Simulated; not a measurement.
# Simulated STM of Au(111)-c(4x2)-Cu surface alloy, part 2 of 3

Aim: Tersoff-Hamann images and vacuum spectra of Au(111)-c(4x2)-Cu surface alloy.

Plane-wave DFT, PBE, built-in PAW (the session's first sound run).

So far, work function, upper face (eV): step 2 (relaxation) 5.17.

### 3. Images and spectra

This step: plane-wave DFT, PBE, built-in PAW; Tersoff-Hamann images.

In the Tersoff-Hamann model the current follows the density of the states between the Fermi level and the bias, at the tip's place. That density is a faint tail, so the mesh is dense, empty bands are added and converged tightly, and narrow windows give the spectrum.

input.yaml

```yaml
crystal:
  lattice:
    - [5.7699913345, 0.0, 0.0]
    - [0.0, 4.9969590753, 0.0]
    - [0.0, 0.0, 24.3667672949]
  atoms:
    - { symbol: Au, position: [0.0, 0.0, 0.3488357687] }
    - { symbol: Au, position: [0.25, 0.5, 0.3488357687] }
    - { symbol: Au, position: [0.5, 0.0, 0.3488357687] }
    - { symbol: Au, position: [0.75, 0.5, 0.3488357687] }
    - { symbol: Au, position: [0.0, 0.66666667, 0.4455079727] }
    - { symbol: Au, position: [0.25, 0.16666667, 0.4455079727] }
    - { symbol: Au, position: [0.5, 0.66666667, 0.4455079727] }
    - { symbol: Au, position: [0.75, 0.16666667, 0.4455079727] }
    - { symbol: Au, position: [-0.0010318329, 0.3352335081, 0.5462067204] }
    - { symbol: Au, position: [0.25, 0.8351159657, 0.5449883061] }
    - { symbol: Au, position: [0.5010318329, 0.3352335081, 0.5462067204] }
    - { symbol: Au, position: [0.75, 0.8326494592, 0.5463058741] }
    - { symbol: Au, position: [-0.0046031872, 0.0013793913, 0.6465321569] }
    - { symbol: Au, position: [0.25, 0.502562069, 0.6467270974] }
    - { symbol: Au, position: [0.5046031872, 0.0013793913, 0.6465321569] }
    - { symbol: Cu, position: [0.75, 0.5013772215, 0.6368880662] }
kpoints:
  mp_grid: { grid: [10, 12, 1] }
hamiltonian:
  xc: pbe
scf:
  occupations: { method: fermi_dirac, width: 0.05 }
  convergence: { dr2_threshold: 1.0e-09 }
  n_extra_bands: 31
efield:
  axis: 3
  dipole_correction: true
  ramp_position: 0.97
  ramp_width: 0.06
output:
  band_densities:
    - { e_range: [-0.1, 0] }
    - { e_range: [-0.5, 0] }
    - { e_range: [-1.0, 0] }
    - { e_range: [0, 0.1] }
    - { e_range: [0, 0.5] }
    - { e_range: [0, 1.0] }
    - { e_range: [-2.0, -1.8] }
    - { e_range: [-1.8, -1.6] }
    - { e_range: [-1.6, -1.4] }
    - { e_range: [-1.4, -1.2] }
    - { e_range: [-1.2, -1.0] }
    - { e_range: [-1.0, -0.8] }
    - { e_range: [-0.8, -0.6] }
    - { e_range: [-0.6, -0.4] }
    - { e_range: [-0.4, -0.2] }
    - { e_range: [-0.2, 0.0] }
    - { e_range: [0.0, 0.2] }
    - { e_range: [0.2, 0.4] }
    - { e_range: [0.4, 0.6] }
    - { e_range: [0.6, 0.8] }
    - { e_range: [0.8, 1.0] }
    - { e_range: [1.0, 1.2] }
    - { e_range: [1.2, 1.4] }
    - { e_range: [1.4, 1.6] }
    - { e_range: [1.6, 1.8] }
    - { e_range: [1.8, 2.0] }
  band_residual_tolerance: 0.0001
  dos: { projected: true, e_range: [-5, 4] }
  write_potential: true
  write_density: true
  volumetric_format: npy
```

Run with:

```
$ dft run input.yaml --threads 4 --pin off --max-ram 12288MiB --backend cpu --events-out ev --progress --plain --runs-dir out
```

Numbers of over 12 decimals in the logs are rounded to 6 here.

The log of the run:

```text
[...]
Crystal: 16 atoms, lattice volume = 702.553 Å³
Basis set: ecut = 420 eV, 13743 PW (Γ)
Bands: 183, of which v1, the nominal top of the filled ones, is band 152 counted from 1 (151 counted from 0)
Symmetry: 2 space group operations
[...]
k-points: 42 of 120 (time reversal used)
[...]
SCF iter   1: F=—  HF=-203862.319513 eV  |F-HF|=—  |Δ(HF+E_count)|=         —  Δρ=2.92e-3  dr2=9.08e-1  ethr=1.77e-3  p=-0.011 e·Å  D=-2.83e-3 V/Å  ΔV_dip=0.07 eV  dr2_dipole=7.70e-4  V_vac-E_F(+/−)=4.83/4.76 eV  ⟨swp⟩=6.8  Hψ=30928  notcnv=0  defer=438
[...]
SCF iter  12: F=-203862.287108 eV  HF=-203862.287108 eV  |F-HF|=2.04e-10  |Δ(HF+E_count)|=  6.98e-10  Δρ=6.58e-8  dr2=5.89e-11  ethr=1.00e-12  p=0.000 e·Å  D=7.12e-5 V/Å  ΔV_dip=-0.00 eV  dr2_dipole=6.40e-12  V_vac-E_F(+/−)=5.17/5.17 eV  ⟨swp⟩=20.4  Hψ=34371  notcnv=0
SCF 1 converged in 12 iterations: F = -203862.287108 eV  dr2 = 5.89e-11
[...]
SCF converged after 12 iterations
Free energy (F): -203862.287108 eV
[...]
Internal energy: -203862.236826 eV  (E = F + TS)
E sigma→0 (E₀):  -203862.261967 eV
Entropy (-TS):   -0.050283 eV (-3.143 meV/atom)
Fermi energy:    4.550127 eV
Dipole field:    D = 0.000069 V/Å  (p = 0.000269 e·Å, saw-weighted, corrected)
Work function:   Φ+ = 5.1678 eV   Φ− = 5.1695 eV
[...]
--- Band table (eV; the first three rows and the last of 42) ---
  k-point 0: bands = [... 148 lower, 4.5017, 4.5816, 4.6013, 4.7293, 5.0815, 5.2178, 5.5455, 5.9481, ... 27 higher]
  k-point 1: bands = [... 148 lower, 4.0559, 4.5183, 4.5982, 4.7234, 4.8601, 5.1085, 5.2092, 5.7863, ... 27 higher]
  k-point 2: bands = [... 148 lower, 3.7224, 3.7809, 4.5279, 4.5917, 5.0004, 5.1863, 5.2142, 5.3278, ... 27 higher]
  k-point 41: bands = [... 148 lower, 2.9948, 3.0721, 3.1190, 3.1544, 4.0787, 4.1641, 4.1802, 4.3377, ... 27 higher]
--- Band densities, each state counted as filled ---
  window                                       electrons  max residual (eV)  cut levels
  e_range: [-0.1, 0]                            0.550000             1.9e-6           0
  e_range: [-0.5, 0]                            2.483333             2.0e-6           0
  e_range: [-1, 0]                              4.850000             2.1e-6           0
  e_range: [0, 0.1]                             0.866667             9.8e-6           0
  e_range: [0, 0.5]                             2.616667             1.8e-5           0
  e_range: [0, 1]                               5.566667             3.1e-5           0
  e_range: [-2, -1.8]                           7.916667             2.1e-6           0
  e_range: [-1.8, -1.6]                         7.383333             1.9e-6           0
  e_range: [-1.6, -1.4]                         3.950000             2.0e-6           0
  e_range: [-1.4, -1.2]                         1.416667             2.0e-6           0
  e_range: [-1.2, -1]                           1.050000             2.0e-6           0
  e_range: [-1, -0.8]                           0.966667             2.0e-6           0
  e_range: [-0.8, -0.6]                         1.000000             2.1e-6           0
  e_range: [-0.6, -0.4]                         0.816667             2.0e-6           0
  e_range: [-0.4, -0.2]                         1.016667             1.8e-6           0
  e_range: [-0.2, 0]                            1.050000             1.9e-6           0
  e_range: [0, 0.2]                             1.150000             1.2e-5           0
  e_range: [0.2, 0.4]                           0.966667             1.8e-5           0
  e_range: [0.4, 0.6]                           0.883333             3.0e-5           0
  e_range: [0.6, 0.8]                           1.150000             3.1e-5           0
  e_range: [0.8, 1]                             1.416667             1.3e-5           0
  e_range: [1, 1.2]                             0.933333             3.4e-5           0
  e_range: [1.2, 1.4]                           0.783333             3.1e-5           0
  e_range: [1.4, 1.6]                           1.000000             2.1e-5           0
  e_range: [1.6, 1.8]                           1.116667             2.6e-5           0
  e_range: [1.8, 2]                             1.300000             2.2e-5           0
```

Run time: 4.3 min. Hardware: 4 threads of Arm Neoverse V2, shared host; peak memory 6.4 GiB.

Reading the cycles: dr2 is the Hartree energy of the density residual (eV), the measure of convergence; HF is the Harris–Foulkes estimate of the energy, which meets the free energy F at convergence.

This step gave:

```yaml
energy_at_zero_smearing: -203862.2620 eV
dipole_along_the_normal: 2.69e-4 e·Å
decay_constant_at_minus_0p1_v: 1.206 Å⁻¹
decay_constant_at_minus_0p5_v: 1.224 Å⁻¹
decay_constant_at_minus_1_v: 1.239 Å⁻¹
decay_constant_at_plus_0p1_v: 1.254 Å⁻¹
decay_constant_at_plus_0p5_v: 1.160 Å⁻¹
decay_constant_at_plus_1_v: 1.141 Å⁻¹
```

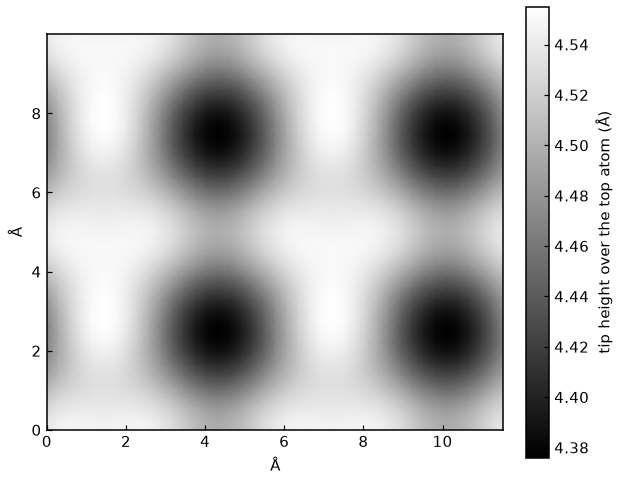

Tip height over the top atom over a1 and a2. Constant current at the density 7.257e-07 e/Å^3, sample bias +0.1 V. The cell is repeated, with its origin at the lower left corner.

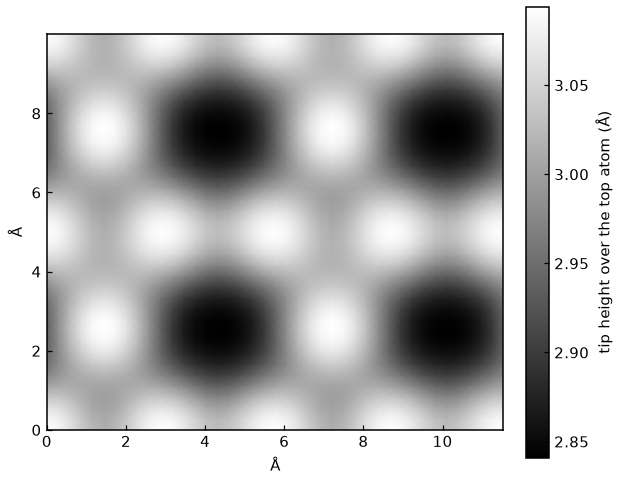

Tip height over the top atom over a1 and a2. Constant current at the density 3.567e-04 e/Å^3, sample bias +1 V. The cell is repeated, with its origin at the lower left corner.

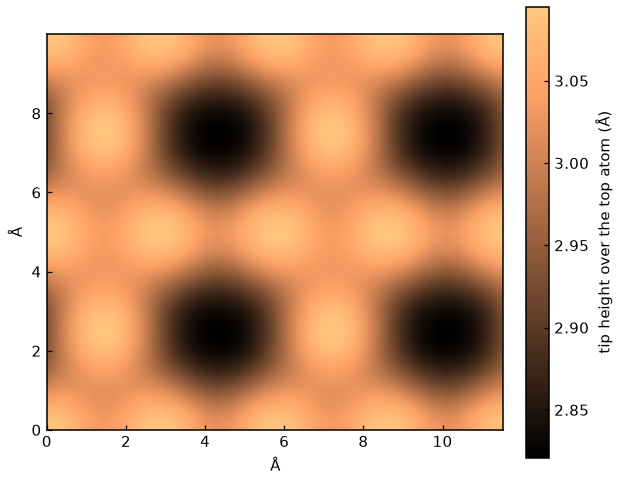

Tip height over the top atom over a1 and a2. Constant current at the density 1.199e-04 e/Å^3, sample bias -0.5 V. The cell is repeated, with its origin at the lower left corner.

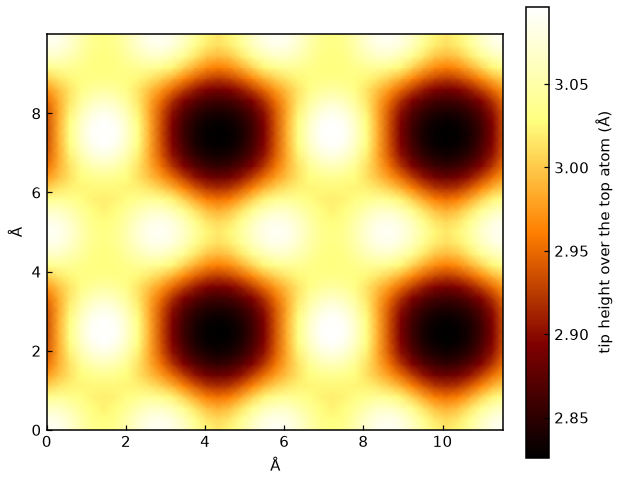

Tip height over the top atom over a1 and a2. Constant current at the density 2.087e-04 e/Å^3, sample bias -1 V. The cell is repeated, with its origin at the lower left corner.

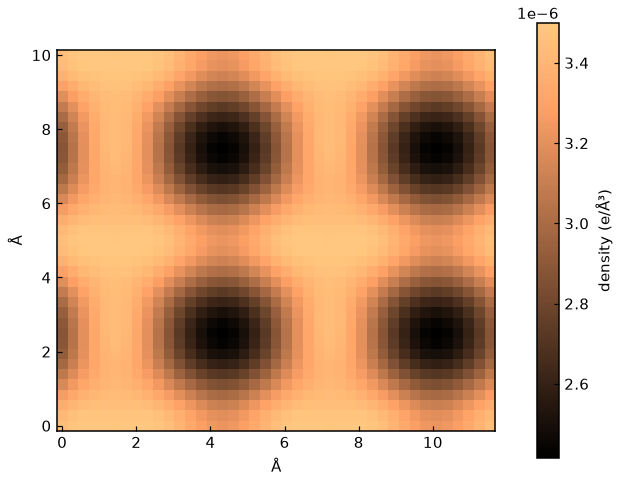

Density over a1 and a2. Constant height 4.5 Å over the top atom, sample bias -0.5 V. The cell is repeated, with its origin at the lower left corner.

The local density of states 4 A over the top atom by energy, zero at the Fermi level; values in e/(Å³ eV):

```tsv
energy (eV)	mean over the cell	over Cu (atom 16)	over Au (atom 13)
-1.90	8.8e-6	4.8e-6	1.1e-5
-1.70	1.1e-5	5.9e-6	1.5e-5
-1.50	5.7e-6	4.9e-6	5.9e-6
-1.30	5.2e-6	4.6e-6	6.5e-6
-1.10	1.3e-5	1.1e-5	1.4e-5
-0.90	1.1e-5	8.0e-6	1.2e-5
-0.70	1.9e-5	1.5e-5	2.2e-5
-0.50	1.6e-5	1.1e-5	1.8e-5
-0.30	2.1e-5	1.6e-5	2.4e-5
-0.10	2.4e-5	1.7e-5	2.7e-5
-0.05	3.8e-5	2.9e-5	4.3e-5
0.05	2.6e-5	1.8e-5	2.9e-5
0.10	1.8e-5	1.4e-5	2.1e-5
0.30	4.0e-5	3.0e-5	4.4e-5
0.50	3.5e-5	2.9e-5	3.9e-5
0.70	3.7e-5	2.5e-5	4.0e-5
0.90	5.7e-5	4.8e-5	6.5e-5
1.10	2.3e-5	1.6e-5	2.7e-5
1.30	6.5e-5	5.0e-5	6.9e-5
1.50	3.7e-5	3.1e-5	4.2e-5
1.70	6.2e-5	5.3e-5	6.8e-5
1.90	3.6e-5	2.8e-5	4.2e-5
```

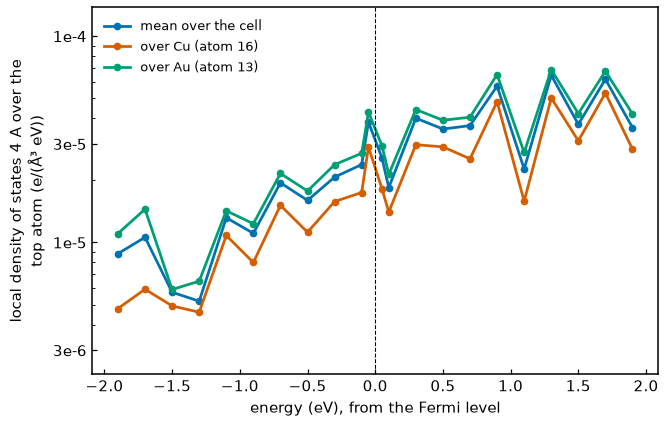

Local density of states 4 A over the top atom, plotted against energy.

States from -0.1 to 0 eV. The planar mean of the window's density by height over the top atom:

```tsv
height over the top atom (Å)	planar mean of the window's density (e/Å³)
1.50	9.6e-4
1.75	6.1e-4
2.00	3.7e-4
2.25	2.2e-4
2.50	1.3e-4
2.75	7.2e-5
3.00	4.1e-5
3.25	2.3e-5
3.50	1.3e-5
3.75	7.0e-6
4.00	3.8e-6
4.25	2.1e-6
4.50	1.1e-6
4.75	6.1e-7
5.00	3.3e-7
5.25	1.8e-7
5.50	9.5e-8
5.75	5.1e-8
6.00	2.7e-8
6.25	1.5e-8
6.50	7.8e-9
6.75	4.2e-9
7.00	2.2e-9
```

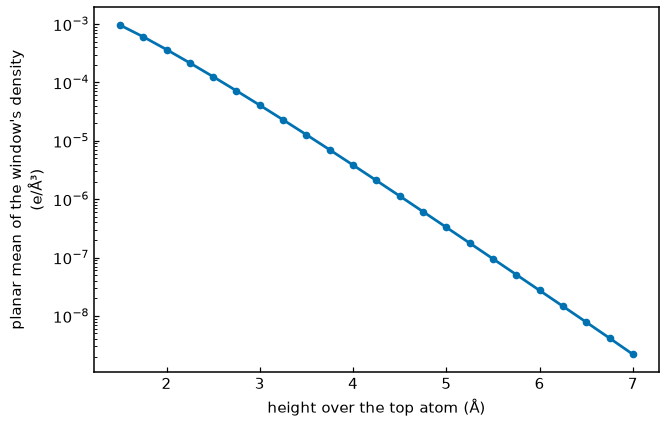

Planar mean of the window's density, plotted against height over the top atom.

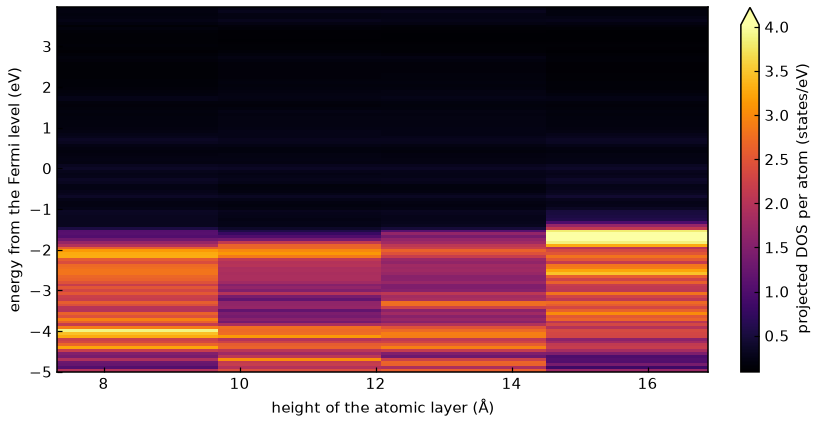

Projected DOS per atom over height of the atomic layer and energy from the Fermi level. Layers: Au4 Au4 Au4 CuAu3 from below.

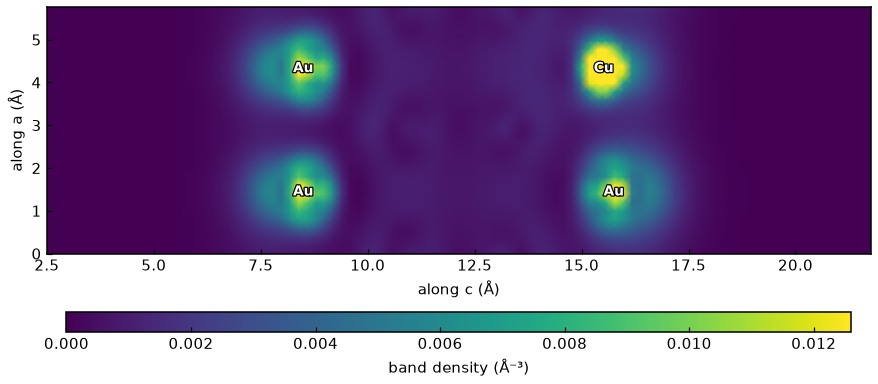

Band density in the ca plane at fractional y = 0.500, with atoms of Au and Cu within 0.2 Å of it. The far vacuum is left out of the map.

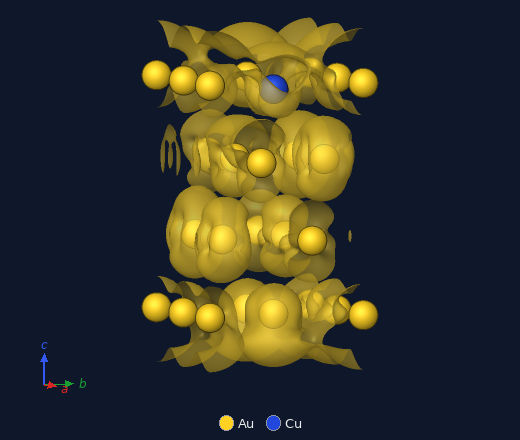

Surface of band density = 0.0013 Å⁻³, which holds about 70 % of the integral of its size.

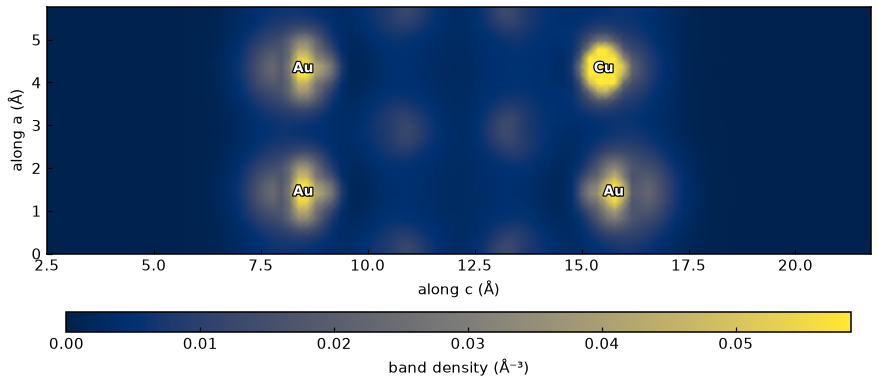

Band density in the ca plane at fractional y = 0.500, with atoms of Au and Cu within 0.2 Å of it. The far vacuum is left out of the map.

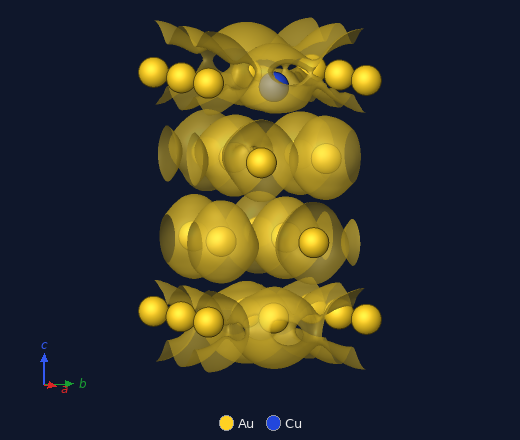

Surface of band density = 0.0057 Å⁻³, which holds about 70 % of the integral of its size.

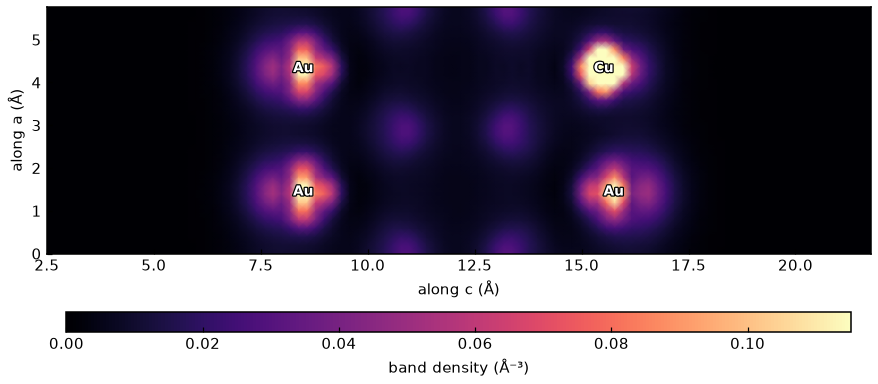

Band density in the ca plane at fractional y = 0.500, with atoms of Au and Cu within 0.2 Å of it. The far vacuum is left out of the map.

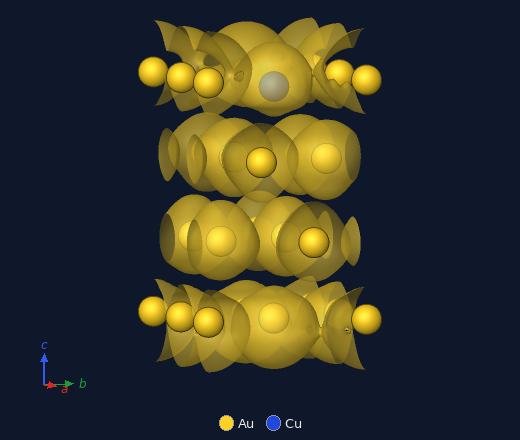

Surface of band density = 0.011 Å⁻³, which holds about 70 % of the integral of its size.

By hand: a state at energy E under a flat barrier decays with κ = 0.512 √(barrier in eV) Å⁻¹. For the window at +0.1 V the mean barrier is 5.17 − (+0.05) = 5.12 eV, so κ = 1.16 Å⁻¹ for states at the zone centre; the fit gives 1.25 Å⁻¹. It is larger, as for states with momentum along the surface, which decay faster.

Over the biases and setpoints the corrugation runs from 0.13 to 0.30 Å.

(Continued in part 3 of 3.)

[Logs are printed without paths, hosts, clocks, repeated set-up lines and the standing remarks that a program may print on its own settings, such as how far it seeks lower states.]

[Hosts, paths, dates, database ids (printed as entryN), source tags and the programs' standing remarks are cut or masked in the printed files.]
